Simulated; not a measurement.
# Be32S32Si: geometry relaxation (part 1 of 2)

System: Be32S32Si (defect cell, 65 atoms in the cell).
Method: DFT, PBEsol, PAW, plane waves.

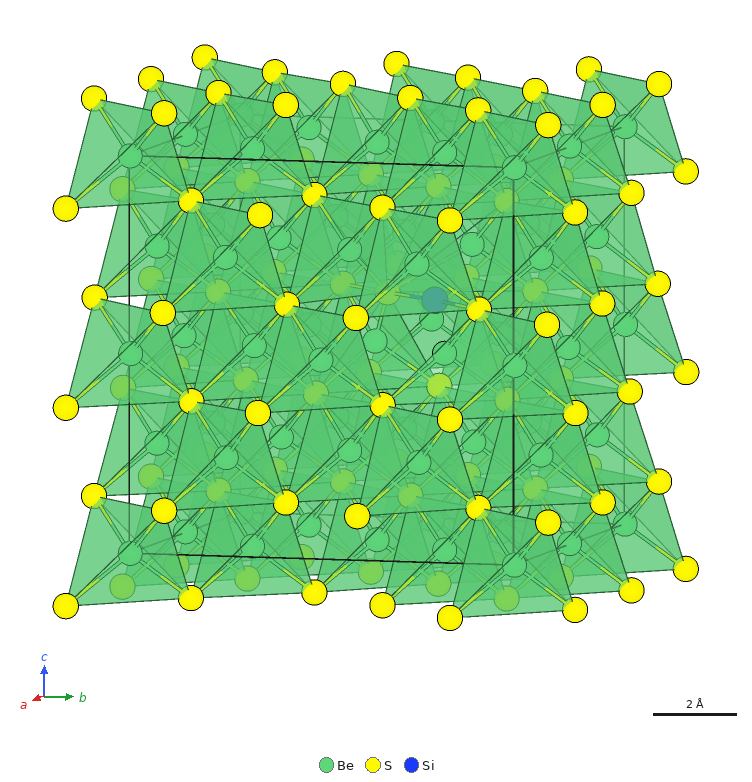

**Figure 1.** The input geometry (polyhedral view of the cell of the calculation, seen slightly off an axis; polyhedra are completed across the faces of the cell).

Input file:
```yaml
crystal:
  lattice:
    - [9.675994, 0.000000, 0.000000]
    - [0.000000, 9.675994, 0.000000]
    - [0.000000, 0.000000, 9.675994]
  atoms:
    - { symbol: Be, position: [0.000455, 0.002369, 0.999689] }
    - { symbol: Be, position: [0.999460, 0.003187, 0.502150] }
    - { symbol: Be, position: [0.004193, 0.501768, 0.997028] }
    - { symbol: Be, position: [0.000110, 0.498572, 0.500841] }
    - { symbol: Be, position: [0.497898, 0.001143, 0.002087] }
    - { symbol: Be, position: [0.500637, 0.998224, 0.495719] }
    - { symbol: Be, position: [0.501146, 0.501247, 0.997406] }
    - { symbol: Be, position: [0.501737, 0.496015, 0.496999] }
    - { symbol: Be, position: [0.251257, 0.251882, 0.000934] }
    - { symbol: Be, position: [0.247228, 0.251196, 0.504411] }
    - { symbol: Be, position: [0.246966, 0.749263, 0.998298] }
    - { symbol: Be, position: [0.249522, 0.750718, 0.496939] }
    - { symbol: Be, position: [0.749093, 0.248101, 0.999121] }
    - { symbol: Be, position: [0.750890, 0.253284, 0.504015] }
    - { symbol: Be, position: [0.746825, 0.747822, 0.004056] }
    - { symbol: Be, position: [0.748670, 0.748002, 0.499365] }
    - { symbol: Be, position: [0.251624, 0.002267, 0.250408] }
    - { symbol: Be, position: [0.250158, 0.000466, 0.748789] }
    - { symbol: Be, position: [0.247515, 0.499883, 0.250008] }
    - { symbol: Be, position: [0.251353, 0.499802, 0.747208] }
    - { symbol: Be, position: [0.753492, 0.000664, 0.251288] }
    - { symbol: Be, position: [0.752126, 0.000937, 0.747144] }
    - { symbol: Be, position: [0.750127, 0.501421, 0.247784] }
    - { symbol: Be, position: [0.749418, 0.501200, 0.752840] }
    - { symbol: Be, position: [0.002238, 0.252868, 0.248107] }
    - { symbol: Be, position: [0.997687, 0.249347, 0.751693] }
    - { symbol: Be, position: [0.000269, 0.753578, 0.250746] }
    - { symbol: Be, position: [0.999314, 0.748223, 0.749307] }
    - { symbol: Be, position: [0.500964, 0.251721, 0.248311] }
    - { symbol: Be, position: [0.496918, 0.244775, 0.748874] }
    - { symbol: Be, position: [0.500696, 0.752511, 0.250766] }
    - { symbol: Be, position: [0.504849, 0.749633, 0.748364] }
    - { symbol: S, position: [0.125703, 0.126644, 0.123515] }
    - { symbol: S, position: [0.123442, 0.122668, 0.620855] }
    - { symbol: S, position: [0.124720, 0.629046, 0.124876] }
    - { symbol: S, position: [0.128378, 0.626404, 0.623810] }
    - { symbol: S, position: [0.626272, 0.124240, 0.122725] }
    - { symbol: S, position: [0.624476, 0.122416, 0.622913] }
    - { symbol: S, position: [0.622234, 0.622222, 0.124775] }
    - { symbol: S, position: [0.538549, 0.539095, 0.625007] }
    - { symbol: S, position: [0.375962, 0.376041, 0.127545] }
    - { symbol: S, position: [0.373926, 0.374961, 0.624423] }
    - { symbol: S, position: [0.373414, 0.875695, 0.124330] }
    - { symbol: S, position: [0.377540, 0.877274, 0.621917] }
    - { symbol: S, position: [0.877760, 0.371921, 0.126030] }
    - { symbol: S, position: [0.875556, 0.374187, 0.623334] }
    - { symbol: S, position: [0.876280, 0.872362, 0.127228] }
    - { symbol: S, position: [0.874420, 0.873422, 0.626241] }
    - { symbol: S, position: [0.376720, 0.122865, 0.375886] }
    - { symbol: S, position: [0.377164, 0.127327, 0.875832] }
    - { symbol: S, position: [0.373876, 0.625957, 0.375020] }
    - { symbol: S, position: [0.372467, 0.622996, 0.877300] }
    - { symbol: S, position: [0.870025, 0.123668, 0.372586] }
    - { symbol: S, position: [0.875411, 0.124070, 0.878007] }
    - { symbol: S, position: [0.875349, 0.623335, 0.378171] }
    - { symbol: S, position: [0.874829, 0.622864, 0.874659] }
    - { symbol: S, position: [0.126191, 0.370892, 0.376674] }
    - { symbol: S, position: [0.127031, 0.376685, 0.874887] }
    - { symbol: S, position: [0.127822, 0.871448, 0.375208] }
    - { symbol: S, position: [0.126195, 0.870811, 0.876092] }
    - { symbol: S, position: [0.623501, 0.376705, 0.373886] }
    - { symbol: S, position: [0.623307, 0.372824, 0.873635] }
    - { symbol: S, position: [0.626706, 0.876089, 0.373723] }
    - { symbol: S, position: [0.626404, 0.874109, 0.873666] }
    - { symbol: Si, position: [0.712891, 0.712606, 0.628277] }
  symmetry: { detect: false }
kpoints:
  mp_grid: { grid: [1, 1, 1], shift: [0.25, 0.25, 0.25] }
hamiltonian:
  xc: pbesol
scf:
  occupations: { method: fermi_dirac, width: 0.01 }
relax:
  f_tol: 0.03
  max_steps: 80
  escape_saddle: false
  adjacent_minimum: "off"
output:
  forces: true
  eigenvalues: true
  populations: true
```

Machine: 8 threads of Intel Xeon, 14 GiB of memory available, shared host.

Launched with:
```bash
dft run in.yaml --threads 8 --pin off --max-ram 13300MiB --runs-dir r --events-out ev --progress --plain
```

What the program printed:
```
Pseudopotentials: kind: paw
Functional definition: PBEsol
  exchange = pbesol_x
  correlation = pbesol_c
Crystal: 65 atoms, lattice volume = 905.914 Å³
Basis set: ecut = 420 eV, 17773 PW (Γ), exchange–correlation on 144×144×144 points (8 copies of the dense FFT grid, shifted against one another)
Bands: 195, of which v1, the nominal top of the filled ones, is band 130 counted from 1 (129 counted from 0)
Symmetry: 1 space group operations
k-points: 1
Non-local potential: Be, projectors of the file, l = 0: 2, l = 1: 2, l = 2: 1
Non-local potential: S, projectors of the file, l = 0: 2, l = 1: 2, l = 2: 2
Non-local potential: Si, projectors of the file, l = 0: 2, l = 1: 2, l = 2: 2
PAW form: soft (Blöchl's): semilocal exchange-correlation on the pseudo side does not see the compensation charge
PAW frozen core: Be, regenerated for the run's functional, and the local potential with it (the file was generated under x = pbe(κ = 0.804, μ = 0.2195149727645171), c = pbe(β = 0.06672455060314922))
PAW frozen core: S, regenerated for the run's functional, and the local potential with it (the file was generated under x = pbe(κ = 0.804, μ = 0.2195149727645171), c = pbe(β = 0.06672455060314922))
PAW frozen core: Si, regenerated for the run's functional, and the local potential with it (the file was generated under x = pbe(κ = 0.804, μ = 0.2195149727645171), c = pbe(β = 0.06672455060314922))
PAW one-centre angular grid: Be, 110 points (default); XC on 64 Gauss nodes
PAW one-centre angular grid: S, 110 points (default); XC on 64 Gauss nodes
PAW one-centre angular grid: Si, 110 points (default); XC on 64 Gauss nodes
Initial density: superposition of atomic densities (neutral atoms: chi_scale 0, normalization atom), corrected by the library's trained network
Initial wavefunctions: pseudopotential atomic-orbital guess
Functional: x = pbesol(κ = 0.804, μ = 0.12345679012345678), c = pbesol(β = 0.046)
SCF iter   1: F=—  HF=-31876.667244 eV  |F-HF|=—  |Δ(HF+E_count)|=         —  Δρ=8.84e-3  dr2=1.65e0  ethr=1.77e-3  ⟨swp⟩=9.0  Hψ=1032  notcnv=0  defer=45
preconditioner: auto → Resta (q_TF=auto, 2.216 Å⁻¹)  ε∞=4.3  [insulator: Δε(μ)=0.280 eV  Ē_g=10.966 eV  σ=0.010 eV  W_gap=1.00  n_scr=170 (ndim 8)  ℏωp=19.9 eV  f_vac=0.000  D(μ)=0.00/eV (n_scr^D=0)  ε∞_Penn≈4.3]
SCF iter   2: F=—  HF=-31876.354142 eV  |F-HF|=—  |Δ(HF+E_count)|=   3.13e-1  Δρ=4.56e-3  dr2=4.23e-1  ethr=6.34e-4  ⟨swp⟩=2.0  Hψ=237  notcnv=0  defer=55
SCF iter   3: F=—  HF=-31876.310901 eV  |F-HF|=—  |Δ(HF+E_count)|=   4.32e-2  Δρ=8.71e-3  dr2=1.06e0  ethr=1.63e-4  ⟨swp⟩=3.0  Hψ=255  notcnv=0  defer=55  recentre
SCF iter   4: F=—  HF=-31876.292122 eV  |F-HF|=—  |Δ(HF+E_count)|=   1.88e-2  Δρ=2.83e-3  dr2=1.57e-1  ethr=1.63e-4  ⟨swp⟩=2.0  Hψ=333  notcnv=0  defer=55
SCF iter   5: F=—  HF=-31876.269278 eV  |F-HF|=—  |Δ(HF+E_count)|=   2.28e-2  Δρ=1.28e-3  dr2=2.55e-2  ethr=6.03e-5  ⟨swp⟩=2.0  Hψ=152  notcnv=0  defer=55
SCF iter   6: F=—  HF=-31876.267054 eV  |F-HF|=—  |Δ(HF+E_count)|=   2.22e-3  Δρ=7.60e-4  dr2=9.20e-3  ethr=9.81e-6  ⟨swp⟩=3.0  Hψ=153  notcnv=0  defer=55
SCF iter   7: F=—  HF=-31876.266475 eV  |F-HF|=—  |Δ(HF+E_count)|=   5.79e-4  Δρ=3.87e-4  dr2=2.44e-3  ethr=3.54e-6  ⟨swp⟩=1.0  Hψ=195  notcnv=0  defer=55
SCF iter   8: F=—  HF=-31876.266372 eV  |F-HF|=—  |Δ(HF+E_count)|=   1.02e-4  Δρ=1.93e-4  dr2=5.32e-4  ethr=9.39e-7  ⟨swp⟩=2.0  Hψ=238  notcnv=0  defer=55
SCF iter   9: F=—  HF=-31876.266351 eV  |F-HF|=—  |Δ(HF+E_count)|=   2.16e-5  Δρ=8.56e-5  dr2=1.05e-4  ethr=2.04e-7  ⟨swp⟩=1.0  Hψ=140  notcnv=0  defer=55
SCF iter  10: F=-31876.266338 eV  HF=-31876.266345 eV  |F-HF|=7.76e-6  |Δ(HF+E_count)|=   5.34e-6  Δρ=2.66e-5  dr2=1.10e-5  ethr=8.65e-9  ⟨swp⟩=15.0  Hψ=1179  notcnv=0
SCF 1 converged in 10 iterations: F = -31876.266338 eV  dr2 = 1.10e-5
  greatest PAW one-centre occupation: 0.907 electrons in one spin orbital (limit 2), on the S atom at site 39 (counted from 0), in its partial waves of l = 0
relax step   1: F+E_penalty+E_count = -31876.26633763 eV  Δ(F+E_penalty+E_count) = +0.000e0 eV  max|allowed force component| = 3.094e1 eV/Å  Δτ_max = 0.0000 Å  (10 SCF iters, dr2 threshold 2.25e-5 eV, accepted)
Initial density: handed on by an earlier stage of this run
Initial wavefunctions: those handed on with the density
iter 1 solved again at ethr=3.43e-4 eV; its pass at ethr=3.10e-3 eV (dr2=8.91e-1 eV) is discarded
SCF iter   1: F=—  HF=-31885.800337 eV  |F-HF|=—  |Δ(HF+E_count)|=         —  Δρ=8.36e-3  dr2=8.92e-1  ethr=3.43e-4  ⟨swp⟩=1.0  Hψ=863  notcnv=0  defer=57
preconditioner: auto → Resta (q_TF=auto, 2.216 Å⁻¹)  ε∞=4.3  [insulator: Δε(μ)=0.027 eV  Ē_g=11.000 eV  σ=0.010 eV  W_gap=0.59  n_scr=170 (ndim 8)  ℏωp=19.9 eV  f_vac=0.000  D(μ)=65.62/eV (n_scr^D=738)  ε∞_Penn≈4.3]
SCF iter   2: F=—  HF=-31885.634255 eV  |F-HF|=—  |Δ(HF+E_count)|=   1.66e-1  Δρ=5.28e-3  dr2=3.82e-1  ethr=3.43e-4  ⟨swp⟩=3.0  Hψ=245  notcnv=0  defer=57
SCF iter   3: F=—  HF=-31885.678430 eV  |F-HF|=—  |Δ(HF+E_count)|=   4.42e-2  Δρ=8.12e-3  dr2=1.10e0  ethr=1.47e-4  ⟨swp⟩=3.0  Hψ=245  notcnv=0  defer=57  recentre
SCF iter   4: F=—  HF=-31885.593189 eV  |F-HF|=—  |Δ(HF+E_count)|=   8.52e-2  Δρ=2.74e-3  dr2=1.18e-1  ethr=1.47e-4  ⟨swp⟩=2.0  Hψ=234  notcnv=0  defer=57
SCF iter   5: F=—  HF=-31885.584838 eV  |F-HF|=—  |Δ(HF+E_count)|=   8.35e-3  Δρ=5.12e-4  dr2=2.71e-3  ethr=4.55e-5  ⟨swp⟩=2.0  Hψ=139  notcnv=0  defer=57
SCF iter   6: F=—  HF=-31885.584417 eV  |F-HF|=—  |Δ(HF+E_count)|=   4.22e-4  Δρ=7.90e-4  dr2=9.90e-3  ethr=1.04e-6  ⟨swp⟩=2.0  Hψ=276  notcnv=0  defer=57
SCF iter   7: F=—  HF=-31885.584055 eV  |F-HF|=—  |Δ(HF+E_count)|=   3.62e-4  Δρ=1.13e-4  dr2=1.80e-4  ethr=1.04e-6  ⟨swp⟩=2.0  Hψ=236  notcnv=0  defer=57
relax step   2: F+E_penalty+E_count = -31885.58400456 eV  Δ(F+E_penalty+E_count) = -9.318e0 eV  max|allowed force component| = 1.549e1 eV/Å  Δτ_max = 0.1947 Å  (8 SCF iters, dr2 threshold 1.00e-4 eV, accepted)
preconditioner: auto → Resta (q_TF=auto, 2.216 Å⁻¹)  ε∞=4.3  [insulator: Δε(μ)=0.039 eV  Ē_g=11.020 eV  σ=0.010 eV  W_gap=0.76  n_scr=170 (ndim 8)  ℏωp=19.9 eV  f_vac=0.000  D(μ)=42.82/eV (n_scr^D=388)  ε∞_Penn≈4.3]
relax step   3: F+E_penalty+E_count = -31890.83673734 eV  Δ(F+E_penalty+E_count) = -5.253e0 eV  max|allowed force component| = 4.718e0 eV/Å  Δτ_max = 0.1944 Å  (11 SCF iters, dr2 threshold 1.00e-4 eV, accepted)
preconditioner: auto → Resta (q_TF=auto, 2.216 Å⁻¹)  ε∞=4.3  [insulator: Δε(μ)=0.133 eV  Ē_g=11.018 eV  σ=0.010 eV  W_gap=1.00  n_scr=170 (ndim 8)  ℏωp=19.9 eV  f_vac=0.000  D(μ)=0.53/eV (n_scr^D=0)  ε∞_Penn≈4.3]
relax step   4: F+E_penalty+E_count = -31892.05078231 eV  Δ(F+E_penalty+E_count) = -1.214e0 eV  max|allowed force component| = 1.361e0 eV/Å  Δτ_max = 0.1947 Å  (11 SCF iters, dr2 threshold 1.00e-4 eV, accepted)
preconditioner: auto → Resta (q_TF=auto, 2.216 Å⁻¹)  ε∞=4.3  [insulator: Δε(μ)=0.639 eV  Ē_g=11.009 eV  σ=0.010 eV  W_gap=1.00  n_scr=170 (ndim 8)  ℏωp=19.9 eV  f_vac=0.000  D(μ)=0.00/eV (n_scr^D=0)  ε∞_Penn≈4.3]
relax step   5: F+E_penalty+E_count = -31892.50943677 eV  Δ(F+E_penalty+E_count) = -4.587e-1 eV  max|allowed force component| = 1.560e0 eV/Å  Δτ_max = 0.2000 Å  (5 SCF iters, dr2 threshold 1.00e-4 eV, accepted)
preconditioner: auto → Resta (q_TF=auto, 2.216 Å⁻¹)  ε∞=4.3  [insulator: Δε(μ)=0.985 eV  Ē_g=11.004 eV  σ=0.010 eV  W_gap=1.00  n_scr=170 (ndim 8)  ℏωp=19.9 eV  f_vac=0.000  D(μ)=0.00/eV (n_scr^D=0)  ε∞_Penn≈4.3]
relax step   6: F+E_penalty+E_count = -31892.71899034 eV  Δ(F+E_penalty+E_count) = -2.096e-1 eV  max|allowed force component| = 1.351e0 eV/Å  Δτ_max = 0.1952 Å  (5 SCF iters, dr2 threshold 1.00e-4 eV, accepted)
preconditioner: auto → Resta (q_TF=auto, 2.216 Å⁻¹)  ε∞=4.3  [insulator: Δε(μ)=1.113 eV  Ē_g=11.015 eV  σ=0.010 eV  W_gap=1.00  n_scr=170 (ndim 8)  ℏωp=19.9 eV  f_vac=0.000  D(μ)=0.00/eV (n_scr^D=0)  ε∞_Penn≈4.3]
relax step   7: F+E_penalty+E_count = -31892.98985092 eV  Δ(F+E_penalty+E_count) = -2.709e-1 eV  max|allowed force component| = 7.309e-1 eV/Å  Δτ_max = 0.1055 Å  (4 SCF iters, dr2 threshold 1.00e-4 eV, accepted)
preconditioner: auto → Resta (q_TF=auto, 2.216 Å⁻¹)  ε∞=4.3  [insulator: Δε(μ)=1.346 eV  Ē_g=11.019 eV  σ=0.010 eV  W_gap=1.00  n_scr=170 (ndim 8)  ℏωp=19.9 eV  f_vac=0.000  D(μ)=0.00/eV (n_scr^D=0)  ε∞_Penn≈4.3]
relax step   8: F+E_penalty+E_count = -31893.23476230 eV  Δ(F+E_penalty+E_count) = -2.449e-1 eV  max|allowed force component| = 2.715e-1 eV/Å  Δτ_max = 0.2000 Å  (5 SCF iters, dr2 threshold 1.00e-4 eV, accepted)
preconditioner: auto → Resta (q_TF=auto, 2.216 Å⁻¹)  ε∞=4.3  [insulator: Δε(μ)=1.282 eV  Ē_g=11.018 eV  σ=0.010 eV  W_gap=1.00  n_scr=170 (ndim 8)  ℏωp=19.9 eV  f_vac=0.000  D(μ)=0.00/eV (n_scr^D=0)  ε∞_Penn≈4.3]
relax step   9: F+E_penalty+E_count = -31893.31401700 eV  Δ(F+E_penalty+E_count) = -7.925e-2 eV  max|allowed force component| = 2.154e-1 eV/Å  Δτ_max = 0.2000 Å  (5 SCF iters, dr2 threshold 1.02e-5 eV, accepted)
preconditioner: auto → Resta (q_TF=auto, 2.216 Å⁻¹)  ε∞=4.3  [insulator: Δε(μ)=1.281 eV  Ē_g=11.016 eV  σ=0.010 eV  W_gap=1.00  n_scr=170 (ndim 8)  ℏωp=19.9 eV  f_vac=0.000  D(μ)=0.00/eV (n_scr^D=0)  ε∞_Penn≈4.3]
relax step  10: F+E_penalty+E_count = -31893.31232964 eV  Δ(F+E_penalty+E_count) = +1.687e-3 eV  max|allowed force component| = 6.050e-1 eV/Å  Δτ_max = 0.1088 Å  (5 SCF iters, dr2 threshold 6.40e-6 eV, rejected (line search))
preconditioner: auto → Resta (q_TF=auto, 2.216 Å⁻¹)  ε∞=4.3  [insulator: Δε(μ)=1.243 eV  Ē_g=11.017 eV  σ=0.010 eV  W_gap=1.00  n_scr=170 (ndim 8)  ℏωp=19.9 eV  f_vac=0.000  D(μ)=0.00/eV (n_scr^D=0)  ε∞_Penn≈4.3]
relax step  11: F+E_penalty+E_count = -31893.34696400 eV  Δ(F+E_penalty+E_count) = -3.295e-2 eV  max|allowed force component| = 9.358e-2 eV/Å  Δτ_max = 0.0544 Å  (6 SCF iters, accepted)
preconditioner: auto → Resta (q_TF=auto, 2.216 Å⁻¹)  ε∞=4.3  [insulator: Δε(μ)=1.262 eV  Ē_g=11.026 eV  σ=0.010 eV  W_gap=1.00  n_scr=170 (ndim 8)  ℏωp=19.9 eV  f_vac=0.000  D(μ)=0.00/eV (n_scr^D=0)  ε∞_Penn≈4.3]
SCF iter   4: F=—  HF=-31893.354542 eV  |F-HF|=—  |Δ(HF+E_count)|=   1.07e-4  Δρ=4.21e-5  dr2=1.73e-5  ethr=1.39e-7  ⟨swp⟩=2.0  Hψ=232  notcnv=0  defer=61
SCF iter   5: F=-31893.354542 eV  HF=-31893.354542 eV  |F-HF|=5.54e-8  |Δ(HF+E_count)|=   4.74e-9  Δρ=9.34e-6  dr2=9.60e-7  ethr=6.36e-10  ⟨swp⟩=15.0  Hψ=1165  notcnv=0
SCF 12 converged in 5 iterations: F = -31893.354542 eV  dr2 = 9.60e-7
  greatest PAW one-centre occupation: 0.868 electrons in one spin orbital (limit 2), on the S atom at site 39 (counted from 0), in its partial waves of l = 0
relax step  12: F+E_penalty+E_count = -31893.35454184 eV  Δ(F+E_penalty+E_count) = -7.578e-3 eV  max|allowed force component| = 4.645e-2 eV/Å  Δτ_max = 0.0711 Å  (5 SCF iters, dr2 threshold 1.65e-6 eV, accepted)
SCF iter   1: F=—  HF=-31893.358359 eV  |F-HF|=—  |Δ(HF+E_count)|=         —  Δρ=2.50e-3  dr2=5.18e-2  ethr=2.64e-4  ⟨swp⟩=5.0  Hψ=379  notcnv=0  defer=61
preconditioner: auto → Resta (q_TF=auto, 2.216 Å⁻¹)  ε∞=4.3  [insulator: Δε(μ)=1.296 eV  Ē_g=11.026 eV  σ=0.010 eV  W_gap=1.00  n_scr=170 (ndim 8)  ℏωp=19.9 eV  f_vac=0.000  D(μ)=0.00/eV (n_scr^D=0)  ε∞_Penn≈4.3]
SCF iter   2: F=—  HF=-31893.347850 eV  |F-HF|=—  |Δ(HF+E_count)|=   1.05e-2  Δρ=1.27e-3  dr2=1.07e-2  ethr=1.99e-5  ⟨swp⟩=3.0  Hψ=233  notcnv=0  defer=61
SCF iter   3: F=—  HF=-31893.345347 eV  |F-HF|=—  |Δ(HF+E_count)|=   2.50e-3  Δρ=1.85e-4  dr2=2.47e-4  ethr=4.11e-6  ⟨swp⟩=2.0  Hψ=236  notcnv=0  defer=61
SCF iter   4: F=—  HF=-31893.345330 eV  |F-HF|=—  |Δ(HF+E_count)|=   1.72e-5  Δρ=3.41e-5  dr2=1.07e-5  ethr=9.50e-8  ⟨swp⟩=2.0  Hψ=263  notcnv=0  defer=61
SCF iter   5: F=—  HF=-31893.345202 eV  |F-HF|=—  |Δ(HF+E_count)|=   1.28e-4  Δρ=8.35e-6  dr2=8.33e-7  ethr=4.13e-9  ⟨swp⟩=2.0  Hψ=232  notcnv=0  defer=61
SCF iter   6: F=-31893.345203 eV  HF=-31893.345203 eV  |F-HF|=1.65e-8  |Δ(HF+E_count)|=   1.31e-7  Δρ=2.11e-6  dr2=6.37e-8  ethr=3.85e-11  ⟨swp⟩=13.0  Hψ=1172  notcnv=0
SCF 13 converged in 6 iterations: F = -31893.345203 eV  dr2 = 6.37e-8
  greatest PAW one-centre occupation: 0.870 electrons in one spin orbital (limit 2), on the S atom at site 39 (counted from 0), in its partial waves of l = 0
relax step  13: F+E_penalty+E_count = -31893.34520255 eV  Δ(F+E_penalty+E_count) = +9.339e-3 eV  max|allowed force component| = 1.257e-1 eV/Å  Δτ_max = 0.0933 Å  (6 SCF iters, rejected (line search))
SCF iter   1: F=—  HF=-31893.362517 eV  |F-HF|=—  |Δ(HF+E_count)|=         —  Δρ=1.81e-3  dr2=2.58e-2  ethr=1.06e-4  ⟨swp⟩=4.0  Hψ=378  notcnv=0  defer=61
preconditioner: auto → Resta (q_TF=auto, 2.216 Å⁻¹)  ε∞=4.3  [insulator: Δε(μ)=1.261 eV  Ē_g=11.022 eV  σ=0.010 eV  W_gap=1.00  n_scr=170 (ndim 8)  ℏωp=19.9 eV  f_vac=0.000  D(μ)=0.00/eV (n_scr^D=0)  ε∞_Penn≈4.3]
SCF iter   2: F=—  HF=-31893.357488 eV  |F-HF|=—  |Δ(HF+E_count)|=   5.03e-3  Δρ=9.29e-4  dr2=5.46e-3  ethr=9.93e-6  ⟨swp⟩=3.0  Hψ=233  notcnv=0  defer=61
SCF iter   3: F=—  HF=-31893.356207 eV  |F-HF|=—  |Δ(HF+E_count)|=   1.28e-3  Δρ=1.33e-4  dr2=1.30e-4  ethr=2.10e-6  ⟨swp⟩=2.0  Hψ=233  notcnv=0  defer=61
SCF iter   4: F=—  HF=-31893.356171 eV  |F-HF|=—  |Δ(HF+E_count)|=   3.58e-5  Δρ=2.41e-5  dr2=5.15e-6  ethr=5.02e-8  ⟨swp⟩=2.0  Hψ=263  notcnv=0  defer=61
SCF iter   5: F=—  HF=-31893.356092 eV  |F-HF|=—  |Δ(HF+E_count)|=   7.86e-5  Δρ=6.08e-6  dr2=4.40e-7  ethr=1.98e-9  ⟨swp⟩=2.0  Hψ=232  notcnv=0  defer=61
SCF iter   6: F=-31893.356092 eV  HF=-31893.356092 eV  |F-HF|=9.30e-9  |Δ(HF+E_count)|=   6.96e-8  Δρ=1.50e-6  dr2=3.28e-8  ethr=3.85e-11  ⟨swp⟩=12.0  Hψ=1111  notcnv=0
SCF 14 converged in 6 iterations: F = -31893.356092 eV  dr2 = 3.28e-8
relax step  14: F+E_penalty+E_count = -31893.35609248 eV  Δ(F+E_penalty+E_count) = -1.551e-3 eV  max|allowed force component| = 7.436e-3 eV/Å  Δτ_max = 0.0265 Å  (6 SCF iters, accepted)
```
